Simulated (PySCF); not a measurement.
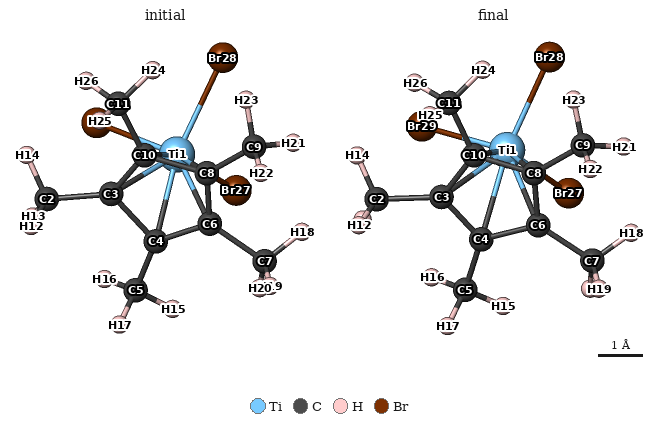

The structure of C₁₀H₁₅Br₃Ti before (left) and after (right) a relaxation, at one scale.

The picture is a ball-and-stick view, seen at a tilt.

The start comes from GFN2-xTB. Its atoms were then displaced at random by about 0.03 Å.

Theory: PBE0-D3(BJ)/def2-SVP geometry optimisation, gas phase (PySCF 2.14.0, density-fitted response routines). 

Q: Summarise the run.

A: Br29 moves most after the best rigid fit: 0.18 Å. Largest moves by element: Br 0.18 Å, H 0.13 Å, C 0.11 Å, Ti 0.10 Å. Some distances before and after: C3–C4 1.586 → 1.425 Å, Ti1–Br28 2.471 → 2.370 Å, C7–H20 0.998 → 1.097 Å, Ti1–C4 2.236 → 2.325 Å. Bond angles that change, for instance: H22–C9–H23 117.7° → 108.2°, C5–C4–C6 135.3° → 126.7°, H21–C9–H23 99.1° → 107.6°. The energy falls by 1.685 eV in 11 geometry steps. Cost: 11 min on 2 threads of Intel(R) Xeon(R) 6975P-C, with other jobs on the host.
